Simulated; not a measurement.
# C2FeO, CFeO, CO: harmonic vibrations and relaxing the atoms

The task, for C2FeO, CFeO, CO: 7 runs in a chain (harmonic vibrations and relaxing the atoms).

Computed with an electronic-structure code (DFT unrestricted PBE, Gaussian basis def2-SVP, and further levels as typed in the inputs, unless a step's input says otherwise).

## (1) The system as given

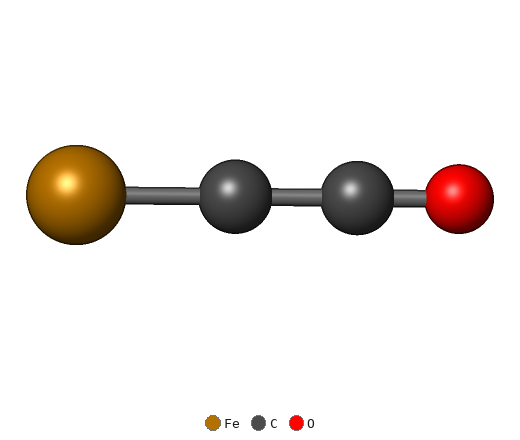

The starting structure, seen face on (iron orange, carbon dark grey, oxygen red).

Coordinates:

```xyz
4

Fe    0.0154    0.0091   -2.3158
C     0.0010   -0.0048   -0.5238
C    -0.0100   -0.0155    0.8519
O    -0.0192   -0.0244    1.9993
```

## (2) Harmonic vibrations: C2FeO, charge +2

It takes the final geometry of an earlier run.

input.yaml

```yaml
crystal:
  periodic: [false, false, false]
  atoms:
    - { symbol: Fe, position_ang: [0.0154412, 0.00907758, -2.31577798] }
    - { symbol: C, position_ang: [0.00100732, -0.00482312, -0.52380781] }
    - { symbol: C, position_ang: [-0.00998836, -0.01547025, 0.85188112] }
    - { symbol: O, position_ang: [-0.01915015, -0.02442422, 1.99934466] }
magnetization:
  spin_polarized: true
  initial_magnetization: 4
total_charge: 2
basis:
  gaussian: { orbitals: def2-SVP }
hamiltonian:
  xc: pbe
scf:
  lower_state_search: "off"
phonons: {}
```

On the command line:

```console
$ dft run input.yaml --threads 16 --pin off --max-ram 61440MiB --backend cpu --events-out ev --progress --plain --runs-dir out
```

Standard output, shortened:

```text
Warning: RAYON_NUM_THREADS=16 ignored (pool sized by the plan → 16); use --threads N
[...]
Functional definition: PBE
[...]
839 factors; their error is unknown
[...]
mean field -38464.37465425 eV, -1413.5396964543 hartree, gradient 2.8e-6 eV, S^2 6.261277; 0 other end points of the search recorded, 0 dependent functions left out
[...]
reference -38464.37468144 eV, -1413.5396974533 hartree; 24, 20 occupied and 49, 53 virtual orbitals, 839 factors
[...]
839 factors; their error is unknown
[...]
mean field -38464.37465276 eV, -1413.5396963995 hartree, gradient 2.3e-6 eV, S^2 6.261279; 0 other end points of the search recorded, 0 dependent functions left out
[...]
reference -38464.37467995 eV, -1413.5396973985 hartree; 24, 20 occupied and 49, 53 virtual orbitals, 839 factors
[...]
839 factors; their error is unknown
mean field -38464.37465280 eV, -1413.5396964007 hartree, gradient 2.5e-6 eV, S^2 6.261279; 0 other end points of the search recorded, 0 dependent functions left out
[...]
reference -38464.37467998 eV, -1413.5396973997 hartree; 24, 20 occupied and 49, 53 virtual orbitals, 839 factors
[...]
839 factors; their error is unknown
mean field -38464.37465227 eV, -1413.5396963814 hartree, gradient 2.7e-6 eV, S^2 6.261279; 0 other end points of the search recorded, 0 dependent functions left out
[...]
reference -38464.37467945 eV, -1413.5396973804 hartree; 24, 20 occupied and 49, 53 virtual orbitals, 839 factors
[...]
839 factors; their error is unknown
[...]
839 factors; their error is unknown
mean field -38464.37464868 eV, -1413.5396962494 hartree, gradient 2.0e-6 eV, S^2 6.261277; 0 other end points of the search recorded, 0 dependent functions left out
[...]
reference -38464.37467586 eV, -1413.5396972484 hartree; 24, 20 occupied and 49, 53 virtual orbitals, 839 factors
[...]
839 factors; their error is unknown
[...]
mean field -38464.37431660 eV, -1413.5396840457 hartree, gradient 1.5e-6 eV, S^2 6.261449; 0 other end points of the search recorded, 0 dependent functions left out
[...]
reference -38464.37434378 eV, -1413.5396850445 hartree; 24, 20 occupied and 49, 53 virtual orbitals, 839 factors
[...]
839 factors; their error is unknown
mean field -38464.37431274 eV, -1413.5396839037 hartree, gradient 1.8e-6 eV, S^2 6.261108; 0 other end points of the search recorded, 0 dependent functions left out
[...]
reference -38464.37433992 eV, -1413.5396849029 hartree; 24, 20 occupied and 49, 53 virtual orbitals, 839 factors
Total energy: -38464.37468144 eV, -1413.5396974533 hartree
Atom 0 at     0.015441     0.009078    -2.315778 Å, force    -0.000076    -0.000008    -0.000031 eV/Å
Atom 1 at     0.001007    -0.004823    -0.523808 Å, force     0.000171     0.000145    -0.000047 eV/Å
Atom 2 at    -0.009988    -0.015470     0.851881 Å, force    -0.000091    -0.000286     0.000142 eV/Å
Atom 3 at    -0.019150    -0.024424     1.999345 Å, force    -0.000004     0.000150    -0.000064 eV/Å
Dipole moment:     0.006432     0.006224    -0.800281 e Å
Vibrations: 177.39 185.35 413.57 504.75 543.08 1228.79 2132.04 cm⁻¹, zero-point energy 0.321427 eV
Checks for a lower state left out: stability, starts, cluster_reference, orbital_swaps, neighbouring_geometries, increment
```

It took 9.7 s on 16 threads of Intel Xeon at 2.70GHz, shared host; peak memory 0.15 GiB.

Harmonic frequencies from the force constants, with rigid motions projected out (i: imaginary):

```csv
mode,cm⁻¹
1,177
2,185
3,414
4,505
5,543
6,1229
7,2133
```

## (3) Relaxing the atoms: CFeO, charge +1

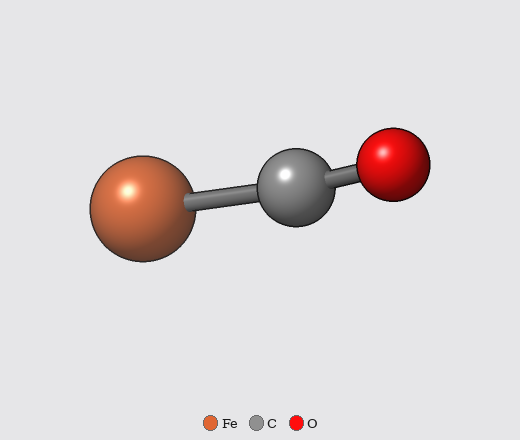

The structure of this step (iron orange, carbon grey, oxygen red).

input.yaml

```yaml
relax:
  f_tol: 0.001
  max_steps: 200
crystal:
  periodic: [false, false, false]
  atoms:
    - { symbol: Fe, position_ang: [0.032487, -0.012235, -0.010563] }
    - { symbol: C, position_ang: [-0.021459, 0.017308, 1.853969] }
    - { symbol: O, position_ang: [0.034896, -0.015224, 3.036381] }
magnetization:
  spin_polarized: true
  initial_magnetization: 3
total_charge: 1
basis:
  gaussian: { orbitals: def2-SVP }
hamiltonian:
  xc: pbe
scf:
  lower_state_search: light
```

On the command line:

```console
$ dft run input.yaml --threads 16 --pin off --max-ram 61440MiB --backend cpu --events-out ev --progress --plain --runs-dir out
```

Standard output, shortened:

```text
Warning: RAYON_NUM_THREADS=16 ignored (pool sized by the plan → 16); use --threads N
[...]
Functional definition: PBE
[...]
681 factors; their error is unknown
[...]
mean field -37446.50461142 eV, -1376.1336623173 hartree, gradient 4.1e-10 eV, S^2 3.795307; 15 other end points of the search recorded, 0 dependent functions left out
[...]
reference -37446.50464060 eV, -1376.1336633895 hartree; 21, 18 occupied and 38, 41 virtual orbitals, 681 factors
relax step   1: F+E_penalty+E_count = -37446.50461142 eV  Δ(F+E_penalty+E_count) = +0.000e0 eV  max|allowed force component| = 3.807e0 eV/Å  Δτ_max = 0.0000 Å  (1040 SCF iters, accepted)
[...]
relax step   5: F+E_penalty+E_count = -37446.62640260 eV  Δ(F+E_penalty+E_count) = -4.972e-6 eV  max|allowed force component| = 1.409e-2 eV/Å  Δτ_max = 0.0006 Å  (104 SCF iters, accepted)
[...]
relax step   6: F+E_penalty+E_count = -37446.62640344 eV  Δ(F+E_penalty+E_count) = -8.313e-7 eV  max|allowed force component| = 1.144e-5 eV/Å  Δτ_max = 0.0001 Å  (41 SCF iters, accepted)
681 factors; their error is unknown
[...]
mean field -37446.62640344 eV, -1376.1381380913 hartree, gradient 9.9e-6 eV, S^2 3.789655; 12 other end points of the search recorded, 0 dependent functions left out
[...]
reference -37446.62642883 eV, -1376.1381390244 hartree; 21, 18 occupied and 38, 41 virtual orbitals, 681 factors
Total energy: -37446.62642883 eV, -1376.1381390244 hartree
Atom 0 at     0.018325    -0.004250     0.048613 Å, force     0.000003    -0.000002    -0.000005 eV/Å
Atom 1 at     0.014899    -0.003267     1.841624 Å, force    -0.000009     0.000005     0.000011 eV/Å
Atom 2 at     0.012700    -0.002635     2.989550 Å, force     0.000006    -0.000003    -0.000006 eV/Å
Dipole moment:     0.001937    -0.000556    -1.013219 e Å
```

Run time: 19 s. Hardware: 16 threads of Intel Xeon at 2.70GHz, shared host; peak memory 0.19 GiB.

Relaxation path:

```
step  energy from step 1 (eV)  largest force component (eV/Å)
   1                   0.0000                          3.8074
   2                  -0.1039                          0.6215
   3                  -0.1184                          0.3359
   4                  -0.1218                          0.0143
   5                  -0.1218                          0.0141
   6                  -0.1218                          0.0000
```

Step 1 is the start.

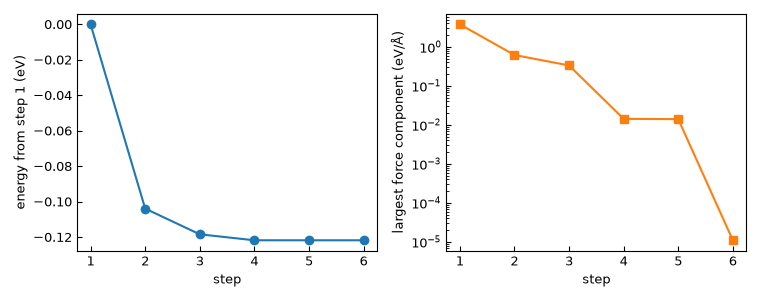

Energy and largest force along the relaxation.

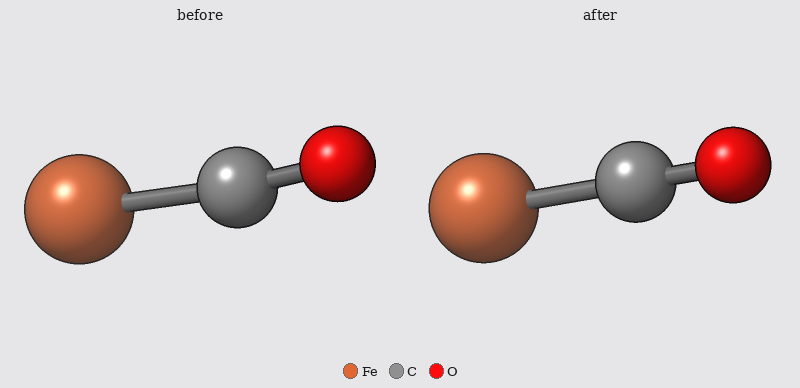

The structure before (left) and after (right) the relaxation, drawn at the same scale.

Before: Bond lengths: Fe1–C2 1.866 Å, C2–O3 1.184 Å. Angles: Fe1–C2–O3 175.0°.

After: Bond lengths: Fe1–C2 1.793 Å, C2–O3 1.148 Å. Angles: Fe1–C2–O3 180.0°.

## (4) Harmonic vibrations

It takes the final geometry of step 3.

input.yaml

```yaml
crystal:
  periodic: [false, false, false]
  atoms:
    - { symbol: Fe, position_ang: [0.01832497, -0.00424977, 0.04861308] }
    - { symbol: C, position_ang: [0.01489867, -0.00326666, 1.8416242] }
    - { symbol: O, position_ang: [0.01270036, -0.00263457, 2.98954971] }
magnetization:
  spin_polarized: true
  initial_magnetization: 3
total_charge: 1
basis:
  gaussian: { orbitals: def2-SVP }
hamiltonian:
  xc: pbe
scf:
  lower_state_search: "off"
phonons: {}
```

On the command line:

```console
$ dft run input.yaml --threads 16 --pin off --max-ram 61440MiB --backend cpu --events-out ev --progress --plain --runs-dir out
```

Standard output, shortened:

```text
Warning: RAYON_NUM_THREADS=16 ignored (pool sized by the plan → 16); use --threads N
[...]
Functional definition: PBE
[...]
681 factors; their error is unknown
[...]
mean field -37446.62640344 eV, -1376.1381380913 hartree, gradient 2.0e-6 eV, S^2 3.789655; 0 other end points of the search recorded, 0 dependent functions left out
[...]
reference -37446.62642883 eV, -1376.1381390244 hartree; 21, 18 occupied and 38, 41 virtual orbitals, 681 factors
[...]
681 factors; their error is unknown
[...]
mean field -37446.62640172 eV, -1376.1381380282 hartree, gradient 8.5e-7 eV, S^2 3.789655; 0 other end points of the search recorded, 0 dependent functions left out
[...]
reference -37446.62642711 eV, -1376.1381389613 hartree; 21, 18 occupied and 38, 41 virtual orbitals, 681 factors
[...]
681 factors; their error is unknown
[...]
reference -37446.62607549 eV, -1376.1381260394 hartree; 21, 18 occupied and 38, 41 virtual orbitals, 681 factors
[...]
681 factors; their error is unknown
mean field -37446.62604597 eV, -1376.1381249545 hartree, gradient 1.8e-6 eV, S^2 3.789376; 0 other end points of the search recorded, 0 dependent functions left out
[...]
reference -37446.62607135 eV, -1376.1381258873 hartree; 21, 18 occupied and 38, 41 virtual orbitals, 681 factors
Total energy: -37446.62642883 eV, -1376.1381390244 hartree
Atom 0 at     0.018325    -0.004250     0.048613 Å, force     0.000004    -0.000002    -0.000005 eV/Å
Atom 1 at     0.014899    -0.003267     1.841624 Å, force    -0.000010     0.000006     0.000011 eV/Å
Atom 2 at     0.012700    -0.002635     2.989550 Å, force     0.000006    -0.000004    -0.000006 eV/Å
Dipole moment:     0.001937    -0.000556    -1.013219 e Å
Vibrations: 326.00 326.00 507.20 2147.85 cm⁻¹, zero-point energy 0.205011 eV
Checks for a lower state left out: stability, starts, cluster_reference, orbital_swaps, neighbouring_geometries, increment
```

It took 5.5 s on 16 threads of Intel Xeon at 2.70GHz, shared host; peak memory 0.15 GiB.

Harmonic frequencies from the force constants, with rigid motions projected out (i: imaginary):

```csv
mode,cm⁻¹
1,326
2,326
3,507
4,2149
```

(Continued in part 2 of 2.)
